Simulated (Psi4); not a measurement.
**AlH2Br: property calculation**

The run: property calculation of AlH2Br. Method and program: HF/6-311G**, RHF, ZORA (Psi4 1.11).

The geometry comes from this level: PBE0-D4/def2-TZVP.

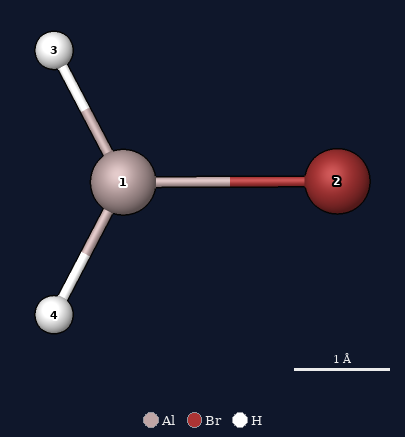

**Figure 1.** The structure (ball-and-stick view, seen on its broad side; atoms are numbered from 1 in the order of the input). Sticks mark near contacts. Bond lengths as drawn: Al–Br 2.26 Å and Al–H 1.58 Å.

**Input (albrh2.py)**
```python
import psi4

psi4.set_memory('1600 MB')
psi4.set_num_threads(1)
psi4.core.set_output_file('albrh2.out', False)

molecule = psi4.geometry("""
Al    -0.148300    -0.064700    -0.110300
Br     1.684900     0.496600     1.079700
H     -0.561600    -1.584800    -0.139200
H     -0.919700     1.092700    -0.850400
units angstrom
symmetry c1
""")

psi4.set_options({
    'basis': '6-311G**',
    'reference': 'rhf',
    'scf_type': 'out_of_core',
    'ints_tolerance': 1e-10,
    'relativistic': 'zora',
})

result, w = psi4.energy('hf', return_wfn=True)
psi4.oeprop(w, 'ESP_AT_NUCLEI', 'NO_OCCUPATIONS', 'DIPOLE')
print('E =', round(result, 9))
for k, v in sorted(psi4.core.scalar_variables().items()):
    print(f'{k:45s} {v:18.10f}')
```

Launch command:
```bash
python albrh2.py
```

**Log**
```
Relativistic analytic gradients are not implemented yet, re-routing to finite differences.

   => Loading Basis Set <=

    Name: 6-311G**
    Role: ORBITAL
    Keyword: BASIS

         ---------------------------------------------------------
                                   SCF
                              RHF Reference
                        1 Threads,   1525 MiB Core
         ---------------------------------------------------------

  ==> Geometry <==

    Molecular point group: c1
    Full point group: C1

    Geometry (in Angstrom), charge = 0, multiplicity = 1:

       Center              X                  Y                   Z               Mass
    ------------   -----------------  -----------------  -----------------  -----------------
         AL          -1.329550355100    -0.407089936962    -0.863062133677    26.981538530000
         BR           0.503649644900     0.154210063038     0.326937866323    78.918337600000
         H           -1.742850355100    -1.927189936962    -0.891962133677     1.007825032230
         H           -2.100950355100     0.750310063038    -1.603162133677     1.007825032230

  Running in c1 symmetry.

  Rotational constants: A =      4.28723  B =      0.14804  C =      0.14309 [cm^-1]
  Rotational constants: A = 128528.01916  B =   4437.98018  C =   4289.85458 [MHz]
  Nuclear repulsion =  126.863328746982006

  Charge       = 0
  Multiplicity = 1
  Electrons    = 50
  Nalpha       = 25
  Nbeta        = 25

  ==> Algorithm <==

  SCF Algorithm Type is OUT_OF_CORE.
  DIIS enabled.
  MOM disabled.
  Fractional occupation disabled.
  Guess Type is SAD.
  Energy threshold   = 1.00e-06
  Density threshold  = 1.00e-06
  Integral threshold = 1.00e-10

  ==> Primary Basis <==

  Basis Set: 6-311G**
    Blend: 6-311G**
    Number of shells: 38
    Number of basis functions: 82
    Number of Cartesian functions: 86
    Spherical Harmonics?: true
    Max angular momentum: 2

  ==> Integral Setup <==

  ==> DiskJK: Disk-Based J/K Matrices <==

    J tasked:                  Yes
    K tasked:                  Yes
    wK tasked:                  No
    Memory [MiB]:             1144
    Schwarz Cutoff:          1E-10

 OEINTS: Using relativistic (ZORA) kinetic integrals.

        ____  ____  ___  ___
       /_  / / __ \/ _ \/ _ |
        / /_/ /_/ / , _/ __ |
       /___/\____/_/|_/_/ |_|
      ========================

  ==> ZORA Details <==
    Total number of grid points: 965498
    Total number of batches: 6576
    Using 1 thread(s)

  Minimum eigenvalue in the overlap matrix is 1.0573268875E-02.
  Reciprocal condition number of the overlap matrix is 2.4984242924E-03.
    Using symmetric orthogonalization.

  ==> Pre-Iterations <==

  SCF Guess: Superposition of Atomic Densities via on-the-fly atomic UHF (no occupation information).

   -------------------------
    Irrep   Nso     Nmo
   -------------------------
     A         82      82
   -------------------------
    Total      82      82
   -------------------------

  ==> Iterations <==

                        Total Energy        Delta E     RMS |[F,P]|

   @RHF iter SAD: -2858.83052427106986   -2.85883e+03   0.00000e+00
   @RHF iter   1: -2864.03409299556233   -5.20357e+00   2.70651e-02 DIIS/ADIIS
   @RHF iter   2: -2864.26301498639623   -2.28922e-01   1.68208e-02 DIIS/ADIIS
   @RHF iter   3: -2864.42503510464257   -1.62020e-01   1.33189e-03 DIIS/ADIIS
   @RHF iter   4: -2864.42615152432154   -1.11642e-03   5.83231e-05 DIIS
   @RHF iter   5: -2864.42617740039168   -2.58761e-05   1.81831e-05 DIIS
   @RHF iter   6: -2864.42618074406391   -3.34367e-06   5.50650e-06 DIIS
   @RHF iter   7: -2864.42618117518396   -4.31120e-07   1.09882e-06 DIIS
   @RHF iter   8: -2864.42618119142116   -1.62372e-08   3.03554e-07 DIIS
  Energy and wave function converged.

  ==> Post-Iterations <==

    Orbital Energies [Eh]
    ---------------------

    Doubly Occupied:

       1A   -505.842671     2A    -67.254378     3A    -59.156059
       4A    -59.155587     5A    -59.155411     6A    -58.755760
       7A    -10.154902     8A     -7.510660     9A     -7.507072
      10A     -7.506227    11A     -4.949119    12A     -3.244961
      13A     -3.243551    14A     -3.242092    15A     -3.113089
      16A     -3.111816    17A     -3.110785    18A     -3.107159
      19A     -3.107102    20A     -1.025597    21A     -0.581696
      22A     -0.467404    23A     -0.463412    24A     -0.426821
      25A     -0.409437

    Virtual:

      26A      0.027123    27A      0.086021    28A      0.120065
      29A      0.126488    30A      0.171924    31A      0.217862
      32A      0.237045    33A      0.258599    34A      0.390187
      35A      0.444581    36A      0.456554    37A      0.485923
      38A      0.520435    39A      0.573581    40A      0.601278
      41A      0.690395    42A      0.704805    43A      0.801674
      44A      0.821247    45A      0.831120    46A      0.845339
      47A      0.865840    48A      0.876019    49A      0.927259
      50A      1.005320    51A      1.020453    52A      1.333964
      53A      1.672323    54A      1.678000    55A      1.730167
      56A      1.794308    57A      2.150418    58A      2.206961
      59A      2.211394    60A      2.326514    61A      2.338621
      62A      2.843031    63A      2.924748    64A      4.534468
      65A      4.721921    66A      4.726156    67A      4.763044
      68A      4.784039    69A      5.012055    70A      6.839609
      71A      8.049944    72A      8.070090    73A      8.115463
      74A      8.589334    75A      8.822660    76A      8.886490
      77A     47.293115    78A    120.830946    79A    280.387928
      80A    280.405225    81A    280.484242    82A    909.601885

    Final Occupation by Irrep:
              A
    DOCC [    25 ]
    NA   [    25 ]
    NB   [    25 ]

  @RHF Final Energy: -2864.42618119142116

   => Energetics <=

    Nuclear Repulsion Energy =            126.8633287469820061
    One-Electron Energy =               -4231.3732908902420604
    Two-Electron Energy =                1240.0837809518386621
    Total Energy =                      -2864.4261811914211648

Computation Completed

Properties will be evaluated at   0.000000,   0.000000,   0.000000 [a0]

Properties computed using the SCF density matrix

 Multipole Moments:

 ------------------------------------------------------------------------------------
     Multipole            Electronic (a.u.)      Nuclear  (a.u.)        Total (a.u.)
 ------------------------------------------------------------------------------------

 L = 1.  Multiply by 2.5417464519 to convert [e a0] to [Debye]
 Dipole X            :          6.0646817           -6.6144529           -0.5497712
 Dipole Y            :          1.8568541           -2.0252135           -0.1683594
 Dipole Z            :          3.9367593           -4.2936594           -0.3569000
 Magnitude           :                                                    0.6767355

 ------------------------------------------------------------------------------------

	total time  =          5 seconds =       0.08 minutes

Properties will be evaluated at   0.000000,   0.000000,   0.000000 [a0]
OEProp: No title given, name of density matrix used for the following properties is 'SCF density'

 Electrostatic potentials at the nuclear coordinates:
 ---------------------------------------------
   Center     Electrostatic Potential (a.u.)
 ---------------------------------------------
    1 AL           -44.637794647812
    2 BR           -180.265567027694
    3  H            -1.118820843290
    4  H            -1.118822246303
 ---------------------------------------------

 Multipole Moments:

 ------------------------------------------------------------------------------------
     Multipole            Electronic (a.u.)      Nuclear  (a.u.)        Total (a.u.)
 ------------------------------------------------------------------------------------

 L = 1.  Multiply by 2.5417464519 to convert [e a0] to [Debye]
 Dipole X            :          6.0646817           -6.6144529           -0.5497712
 Dipole Y            :          1.8568541           -2.0252135           -0.1683594
 Dipole Z            :          3.9367593           -4.2936594           -0.3569000
 Magnitude           :                                                    0.6767355

 ------------------------------------------------------------------------------------
  Natural Orbital Occupations:

  Total Occupations:
  HONO-2 :   23  A    2.000
  HONO-1 :   24  A    2.000
  HONO-0 :   25  A    2.000
  LUNO+0 :   26  A    0.000
  LUNO+1 :   27  A    0.000
  LUNO+2 :   28  A    0.000
  LUNO+3 :   29  A    0.000
```

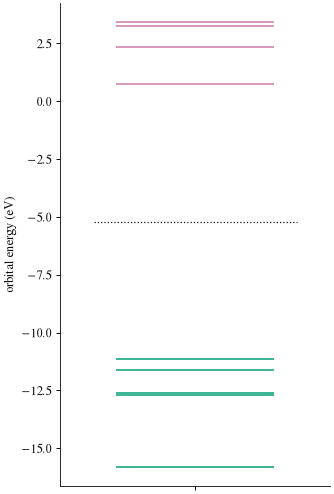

**Figure 2.** Orbital energies near the frontier; the dotted line parts filled from empty levels, and levels within 0.02 eV of each other stand side by side. Highest filled −11.14 eV, lowest empty 0.74 eV, 11.88 eV apart.

**Key numbers**

| quantity | value |
| --- | --- |
| outcome | converged |
| total energy | −2864.426181 hartree |
| basis functions | 82 |
| HOMO | −11.14 eV |
| LUMO | 0.74 eV |
| dipole moment | 1.72 D |
| hardware | 1 thread of Intel Xeon (Granite Rapids), 64 GiB of memory available, shared host |
| wall time | 6 s |
| peak memory | 0.3 GiB |

**Notes**

Settings chosen away from the usual ones: scf_type set to out_of_core (from df); ints_tolerance set to 1e-10.
